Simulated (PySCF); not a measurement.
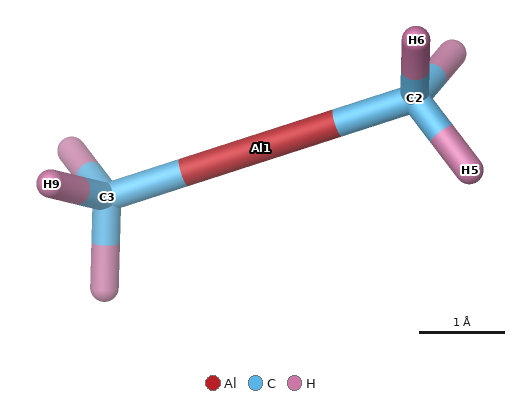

*The starting structure (stick view, seen at a tilt; atoms are numbered from 1 in the order of the input). Sticks mark near contacts.*

**C₂H₆Al (charge +1): geometry relaxation**

The run: geometry relaxation of C₂H₆Al, charge +1. Method and program: PBE0-D3(BJ)/def2-SVP geometry optimisation, gas phase (PySCF 2.14.0).

## Input file
```
{"job": {"xc": "PBE0", "basis": "def2-SVP", "d3": "d3bj", "grid": 1, "kind": "geom"}, "charge": 1, "multiplicity": 1}
Al     0.708228    -0.702675     0.016830
C      2.068375     0.686693     0.275437
C     -0.651792    -2.091950    -0.241208
H      1.987371     1.474514    -0.491280
H      3.085756     0.266636     0.216048
H      1.964102     1.168732     1.261220
H     -0.225652    -2.984564    -0.727413
H     -1.477953    -1.729929    -0.874567
H     -1.084631    -2.411070     0.720724
```

The first line tells a small driver script what to run in PySCF; the rest is the geometry in Å.

Machine: 1 CPU thread, shared host.

Launched with:
```bash
OMP_NUM_THREADS=1 python <driver script> task.json out
```

## Log
```
step   0  E = -321.64004189  max force = 0.007364
step   1  E = -321.63983170  max force = 0.007461
step   2  E = -321.64118183  max force = 0.004535
step   3  E = -321.64204756  max force = 0.001046
step   4  E = -321.64206119  max force = 0.000402
optimisation converged
```

## Trajectory as extended XYZ (Å, eV, eV/Å), 5 frames, from step=0 to step=4
```
9
Properties=species:S:1:pos:R:3:forces:R:3 step=0 energy=-8752.27134
Al    0.7082   -0.7027    0.0168    0.0031   0.0014  -0.0018
C     2.0684    0.6867    0.2754   -0.3678  -0.3765  -0.0703
C    -0.6518   -2.0920   -0.2412    0.3696   0.3786   0.0702
H     1.9874    1.4745   -0.4913   -0.1003  -0.0412  -0.0724
H     3.0858    0.2666    0.2160   -0.0218  -0.1262  -0.0233
H     1.9641    1.1687    1.2612   -0.1013  -0.0594   0.0528
H    -0.2256   -2.9846   -0.7274    0.1275   0.0298  -0.0185
H    -1.4780   -1.7299   -0.8746    0.0315   0.1233  -0.0301
H    -1.0846   -2.4111    0.7207    0.0595   0.0703   0.0935
9
Properties=species:S:1:pos:R:3:forces:R:3 step=1 energy=-8752.26562
Al    0.7005   -0.6996    0.0184    0.0090   0.0039   0.0003
C     0.9054    0.4185   -1.5192    0.3609   0.1403   0.3638
C     0.5080   -1.8217    1.5546   -0.2977  -0.1830  -0.3837
H     0.1237    0.4133   -2.2897   -0.1555  -0.1380   0.0536
H     1.8768    0.1780   -1.9876   -0.0465   0.0064  -0.0537
H     0.9926    1.4422   -1.1047   -0.0326   0.0125  -0.1627
H     1.0914   -2.7477    1.4111    0.0296   0.0200   0.0249
H    -0.5631   -2.1060    1.5308    0.0687  -0.0565   0.1754
H     0.7384   -1.4007    2.5421    0.0641   0.1944  -0.0181
9
Properties=species:S:1:pos:R:3:forces:R:3 step=2 energy=-8752.30236
Al    0.7068   -0.7019    0.0176   -0.0031   0.0025   0.0022
C     0.9230    0.4241   -1.5022    0.2332   0.1682   0.1438
C     0.4932   -1.8291    1.5369   -0.2262  -0.1742  -0.1480
H     0.1167    0.3838   -2.2492   -0.0742  -0.0940   0.0377
H     1.8823    0.1845   -1.9939   -0.0411  -0.0011  -0.0453
H     0.9986    1.4602   -1.1220   -0.0237   0.0004  -0.0976
H     1.0873   -2.7506    1.4103    0.0281   0.0240   0.0354
H    -0.5734   -2.1241    1.5521    0.0500  -0.0263   0.0989
H     0.7393   -1.3707    2.5062    0.0571   0.1005  -0.0271
9
Properties=species:S:1:pos:R:3:forces:R:3 step=3 energy=-8752.32592
Al    0.7118   -0.7040    0.0168   -0.0023  -0.0007  -0.0016
C     0.9509    0.4441   -1.4853    0.0369   0.0463   0.0072
C     0.4671   -1.8503    1.5194   -0.0538  -0.0344   0.0003
H     0.1117    0.3459   -2.1938   -0.0021  -0.0152  -0.0079
H     1.8883    0.2031   -2.0145   -0.0111  -0.0275  -0.0117
H     1.0073    1.4969   -1.1598   -0.0178  -0.0025   0.0110
H     1.0822   -2.7605    1.4206    0.0299   0.0152   0.0082
H    -0.5887   -2.1619    1.5969   -0.0044   0.0179  -0.0061
H     0.7432   -1.3370    2.4554    0.0246   0.0009   0.0007
9
Properties=species:S:1:pos:R:3:forces:R:3 step=4 energy=-8752.32629
Al    0.7113   -0.7040    0.0168   -0.0011  -0.0006  -0.0007
C     0.9530    0.4459   -1.4837    0.0112   0.0191  -0.0047
C     0.4645   -1.8518    1.5180   -0.0207  -0.0121   0.0088
H     0.1124    0.3429   -2.1905    0.0027  -0.0035  -0.0039
H     1.8882    0.2014   -2.0153   -0.0055  -0.0115  -0.0029
H     1.0066    1.4993   -1.1599   -0.0071  -0.0047   0.0048
H     1.0840   -2.7593    1.4206    0.0109   0.0077   0.0025
H    -0.5911   -2.1627    1.5984    0.0010   0.0089  -0.0039
H     0.7449   -1.3354    2.4515    0.0086  -0.0032   0.0000
```

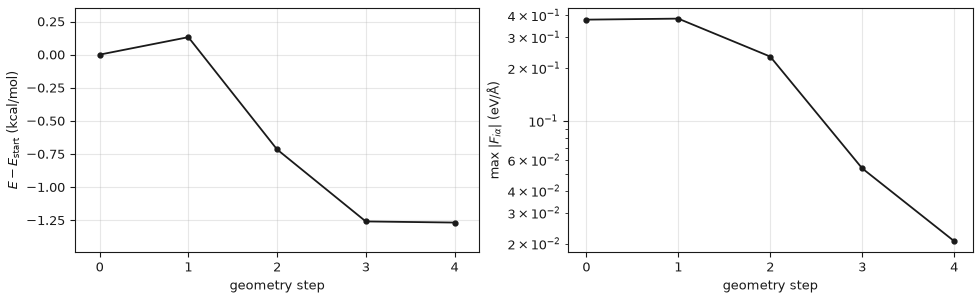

*Progress of the relaxation, step by step (steps are counted from 0).*

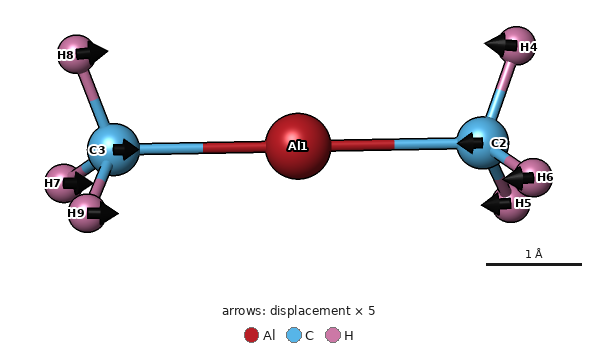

*The starting structure with the displacements as black arrows, magnified 5 times (ball-and-stick view, seen on its broad side). The two geometries are laid on each other by the best rigid fit.*

The energy falls by 1.27 kcal/mol in 4 geometry steps. Largest force component: 0.38 eV/Å at the start, 0.021 eV/Å at the end. The largest move after the best rigid fit is that of H4, 0.070 Å. By element the largest moves are H 0.070 Å, C 0.056 Å, Al 0.003 Å. Among the contacts that change: Al1–C2 1.961 → 1.906 Å. (Atoms are counted from 1 in the order of the input.)

## Key numbers

```tsv
quantity	value
outcome	converged
total energy	−321.642061 hartree
point group	D3
wall time	6.5 s
peak memory	0.35 GiB
```
